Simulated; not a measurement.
AlCl$_{2}$HO$_{2}$···H$_{2}$

Input

```
crystal:
  periodic: [false, false, false]
  atoms:
    - {symbol: Al, position_ang: [0.626720, -0.730545, 0.392567]}
    - {symbol: H, position_ang: [-2.239758, 0.699180, -0.082318]}
    - {symbol: Cl, position_ang: [0.261693, -1.797904, -1.360769]}
    - {symbol: Cl, position_ang: [-0.324633, -1.261454, 2.156290]}
    - {symbol: H, position_ang: [-2.192689, 0.276929, -0.697347]}
    - {symbol: O, position_ang: [2.033178, 0.324208, 0.420376]}
    - {symbol: O, position_ang: [0.830038, 1.126960, 0.047128]}
    - {symbol: H, position_ang: [1.005351, 1.362526, -0.875927]}
basis:
  gaussian: {orbitals: def2-TZVPP}
hamiltonian: {xc: pbe0, dispersion: d4}
output: {orbitals: {seedname: orbitals}}
```

Launched as:

```sh
dft run in.yaml --threads 4 --pin off --events-out ev --progress --plain --max-ram 9574MiB
```

The product side of a reaction path; geometry: PBE0-D4/def2-TZVP.

Computed with RKS PBE0-D4/def2-TZVPP.

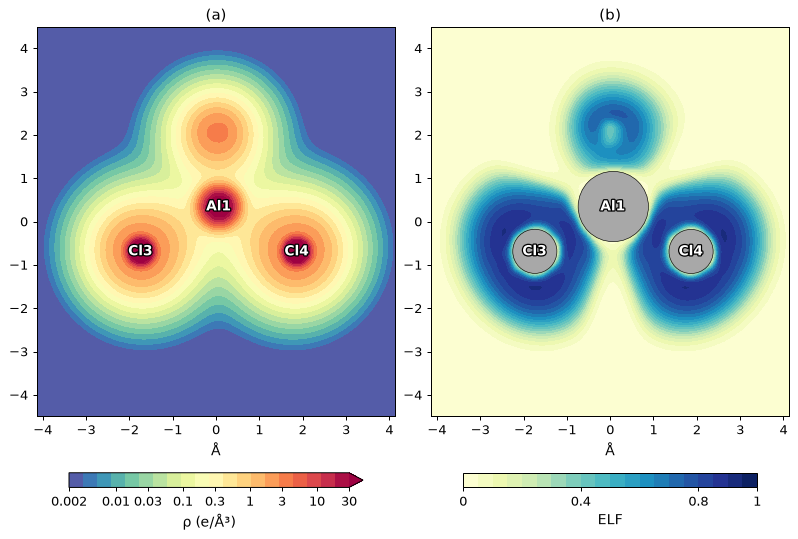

Figure 1. (a) electron density; (b) ELF on the plane of atoms Cl3, Al1 and Cl4. Grey discs cover the atomic cores in the ELF map.

**What do the fields say about this system?**

The section cuts through Al and Cl sites. Al–Cl (2.07 Å): ρ at the midpoint is about 0.78 e/Å³; the ELF peaks at about 0.85 in the valence shell of Cl, 0.9 Å from its nucleus, and is about 0.80 at the midpoint. The ELF also peaks beside Cl3 and Cl4, away from the bonds: lone-pair regions.

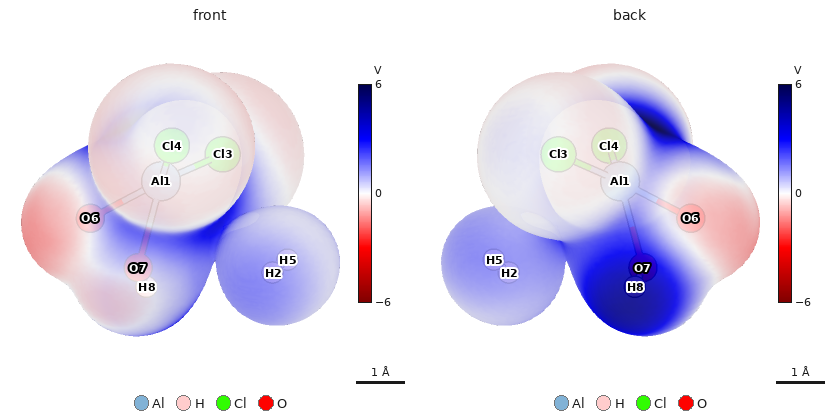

Figure 2. The electrostatic potential painted on the density surface at 0.004 e/bohr³, seen from the front and from behind; red is negative and blue positive.

**Where is the surface potential most negative and most positive?**

The most negative region (about −1.2 V) lies over O6, the most positive (about +5.0 V) over Al1. Cl4 shows a σ-hole: about +0.2 V at the tip opposite its bond, against about −0.3 V on its flanks. O6 is a likely acceptor of a hydrogen bond.

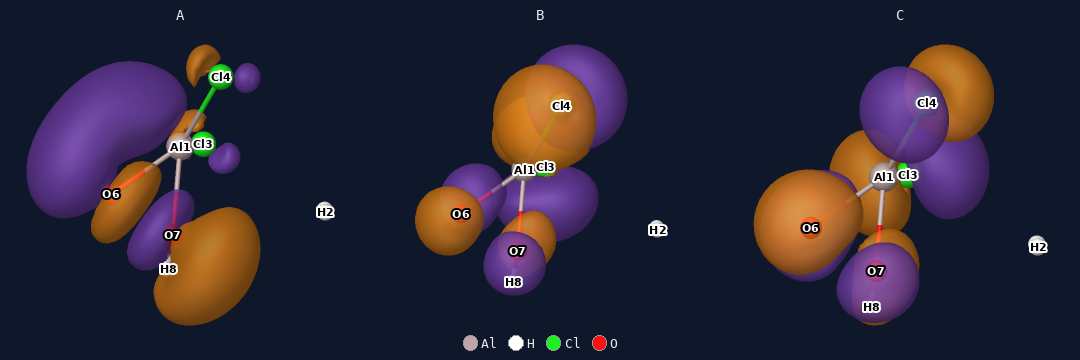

Figure 3. Three frontier orbitals at ±0.08 Å⁻³ᐟ² (orange and purple are the two phases), in no order.

**Which picture is the HOMO−1, the HOMO and the LUMO?**

B is the HOMO−1 (−9.31 eV). It lies mainly on Cl4 (about 40 %), Cl3 (about 30 %), O6 (about 10 %) and O7 (about 10 %); largely a combination of lone pairs on Cl4, Cl3, O6 and O7. C is the HOMO (−9.00 eV). Its weight (Hirshfeld) is mainly on O6 (about 45 %), Cl3 (about 20 %), Cl4 (about 15 %) and O7 (about 10 %); largely a combination of lone pairs on O6, Cl3, Cl4 and O7. A is the LUMO (−1.41 eV). Its weight (Hirshfeld) is mainly on O6 (about 40 %), O7 (about 30 %), Al1 (about 15 %) and H8 (about 5 %).

**What is the HOMO–LUMO gap?**

7.59 eV between the orbital energies.

Timing: a run of the PBE0-D4/def2-TZVPP calculation behind this (8 atoms in its input) needed 2.9 s of wall time on 4 threads of Arm Neoverse V2. The host was shared, and the program was a development build.
